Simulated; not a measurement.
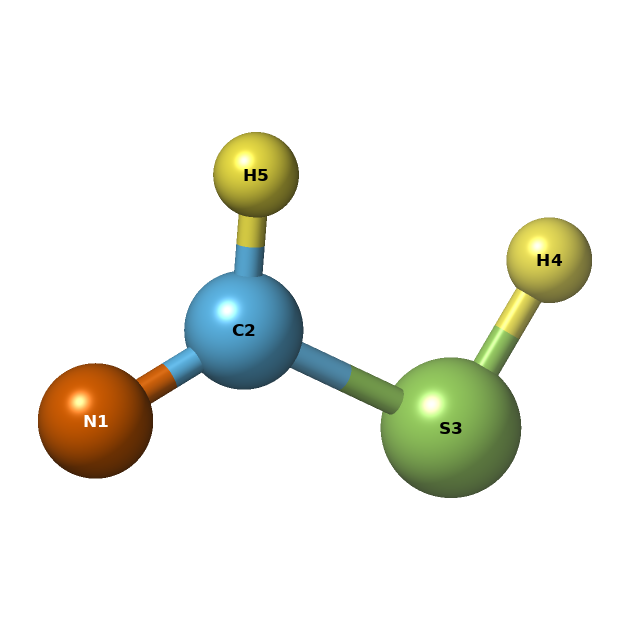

Atoms carry their numbers in the input. State: neutral, doublet. The geometry was computed by an optimisation with PBE-D4/def2-SVP. No frequency run is at hand to confirm it as a minimum.

List the bonds and their lengths.

```csv
bond,length (Å)
N1–C2,1.254
C2–S3,1.800
C2–H5,1.118
S3–H4,1.362
```

Run time: the run behind this (5 atoms in its input) took 34 s (wall time) on 2 threads of Intel Xeon at 2.5 GHz. The host was shared with other jobs. The program was a development build.
